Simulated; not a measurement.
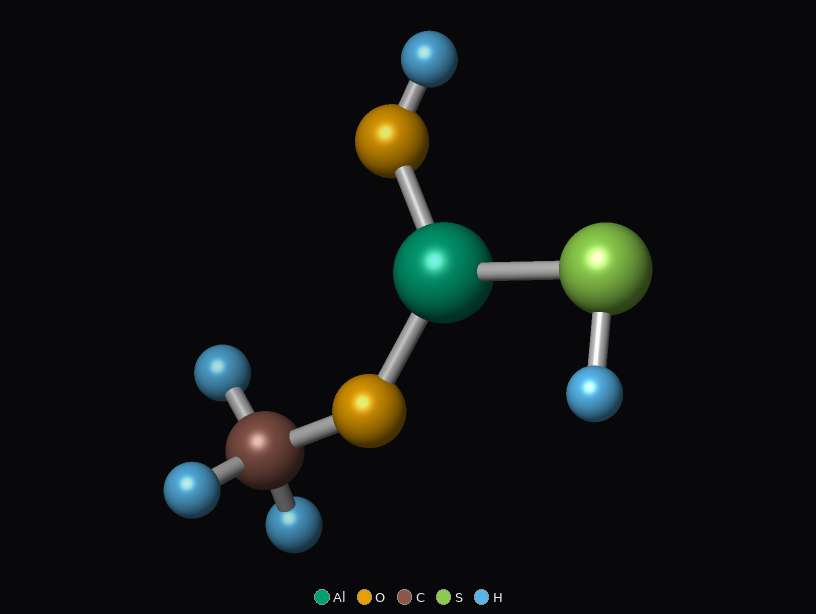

The picture shows a molecular structure as a ball-and-stick model.

The geometry was computed by an optimisation with PBE0-D4/def2-TZVP.

Give the formula.

Answer. CH5AlO2S, 10 atoms: 1 carbon, 5 hydrogen, 1 aluminium, 2 oxygen and 1 sulfur.

Count the bonded pairs by element.

Answer. 3 C–H, 2 Al–O, 1 C–O, 1 S–H, 1 Al–S, 1 O–H. Sticks follow a distance rule.

Give the symmetry (Schoenflies symbol).

Answer. Cs.

How many sets of symmetry-equivalent atoms are there?

Answer. 9: 1 Al, 1 O, 1 C, 1 S, 1 H, 1 O, 2 H, 1 H, 1 H.

The parts below concern this one geometry. Atoms keep their numbers from picture to picture.

**Geometry**

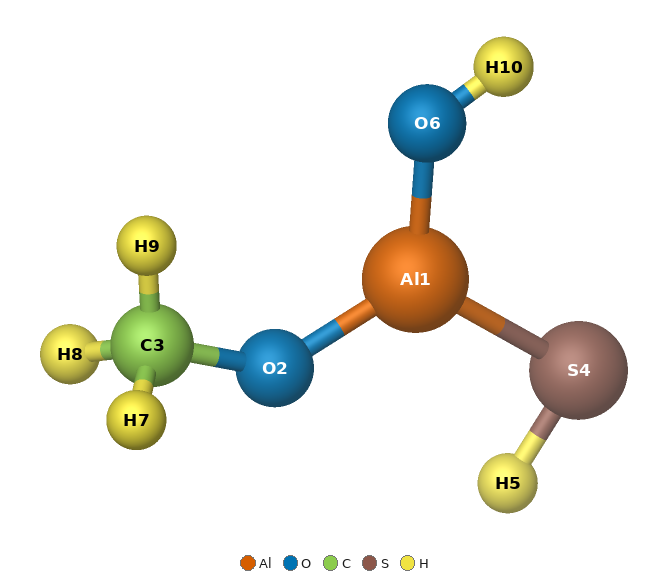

Atoms carry their numbers in the input.

How are the neighbours of atom 3 arranged?

Answer. C3 has 4 neighbours (O2 at 1.40, H7 at 1.09, H8 at 1.09, H9 at 1.10 Å); the arrangement is tetrahedral.

How are the neighbours of atom 2 arranged?

Answer. O2 has 2 neighbours (Al1 at 1.68, C3 at 1.40 Å); the arrangement is bent.

How are the neighbours of atom 1 arranged?

Answer. Al1 has 3 neighbours (O2 at 1.68, S4 at 2.17, O6 at 1.69 Å); the arrangement is trigonal planar.

Describe the coordination of atom 4.

Answer. S4 has 2 neighbours (Al1 at 2.17, H5 at 1.34 Å); the arrangement is bent.

What is the dihedral angle S4–Al1–O2–C3?

Answer. 180° in size, that is anti.

**Electronic properties**

Level of theory: RKS PBE0-D4/def2-TZVP.

What is the dipole moment?

Answer. 0.68 D.

Estimate the dispersion correction.

Answer. −16.1 kJ/mol.

**Thermal motion**

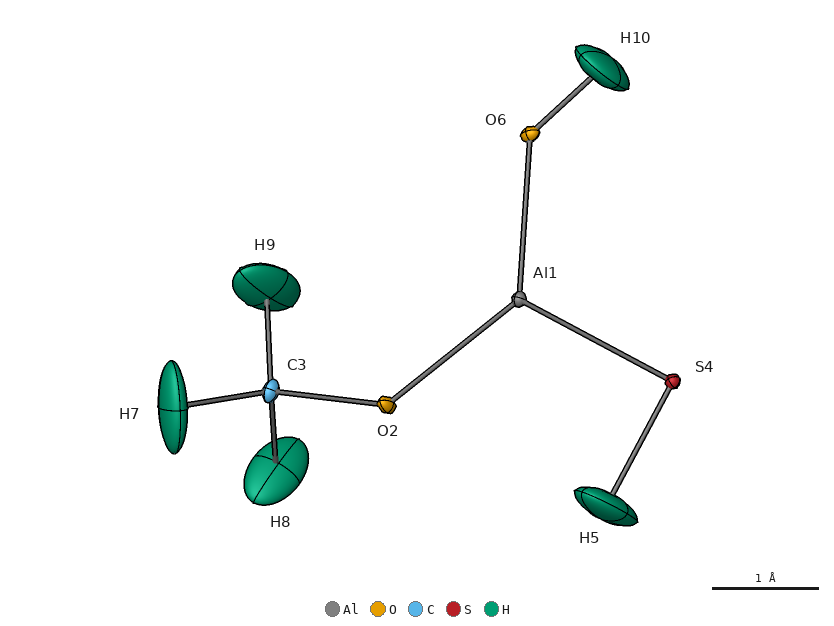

Displacement ellipsoids at the 50 % level, from the internal vibrations of the free molecule (harmonic, no overall translation or rotation; no half-axis is drawn under 0.075 Å). Vibrations computed with RKS PBE0-D4/def2-TZVP. Temperature: 0 K (zero-point motion alone).

Give the displacement parameters, one line for each set of equivalent atoms.

```
  atom  U_eq (Å²)   rms amplitudes (Å)
   Al1     0.0015  0.029, 0.039, 0.046
    O2     0.0033  0.040, 0.053, 0.075
    C3     0.0038  0.047, 0.059, 0.075
    S4    0.00095  0.024, 0.030, 0.037
    H5     0.0357  0.083, 0.177, 0.262
    O6     0.0025  0.033, 0.046, 0.065
H7, H8     0.0388  0.086, 0.163, 0.287
    H9     0.0404  0.089, 0.166, 0.293
   H10     0.0319  0.085, 0.185, 0.233
```

**Vibrations**

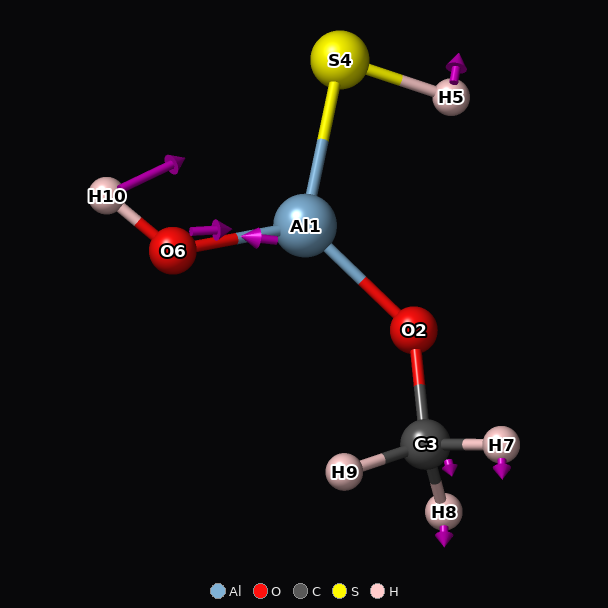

The arrows show one normal mode. Harmonic vibrations computed with RKS PBE0-D4/def2-TZVP at a stationary point of the same level.

Estimate its harmonic wavenumber.

Answer. 900 cm⁻¹; it is mode 13 of 24 counted from the lowest.

**Charges**

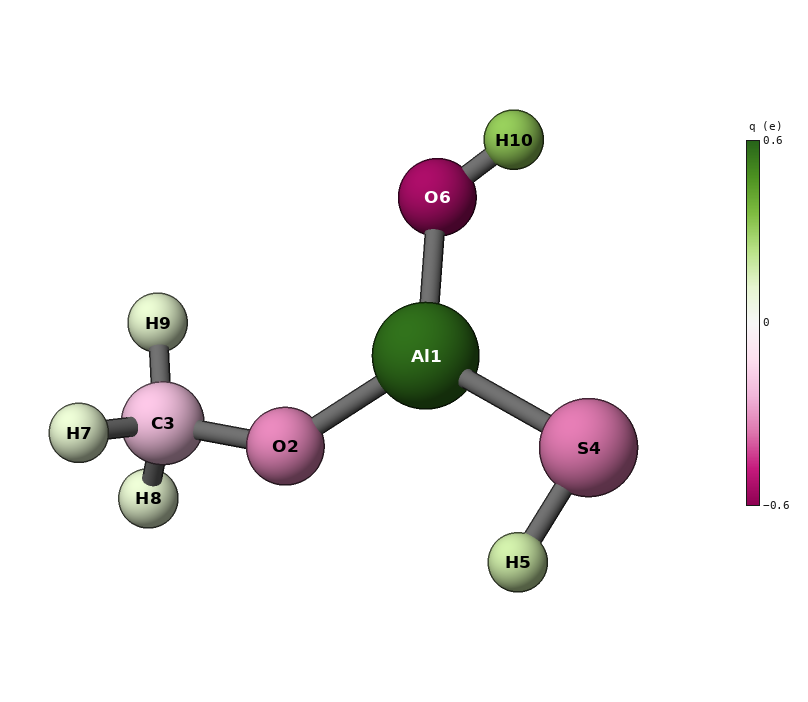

Atoms are coloured by their Mulliken charges. Level of theory: RKS PBE0-D4/def2-TZVP.

List the Mulliken charges.

```
atom  value (e)
 Al1       0.57
  O2      −0.33
  C3      −0.21
  S4      −0.36
  H5       0.18
  O6      −0.54
  H7       0.12
  H8       0.12
  H9       0.13
 H10       0.32
```

Mulliken values depend strongly on the basis set and can even reverse the polarity of a bond.

Wall times with 10 atoms in the input: PBE0-D4/def2-TZVP, 2.9 min; PBE0-D4/def2-TZVP vibrational analysis, 4.4 min. They ran on 4 threads of Intel Xeon at 2.5 GHz. Launch command: `dft run in.yaml --threads 4 --pin off --events-out ev --progress --plain --max-ram 9574MiB`. The times give a sense of scale, and aren't a controlled comparison. The hosts were shared, and the program was a development build.
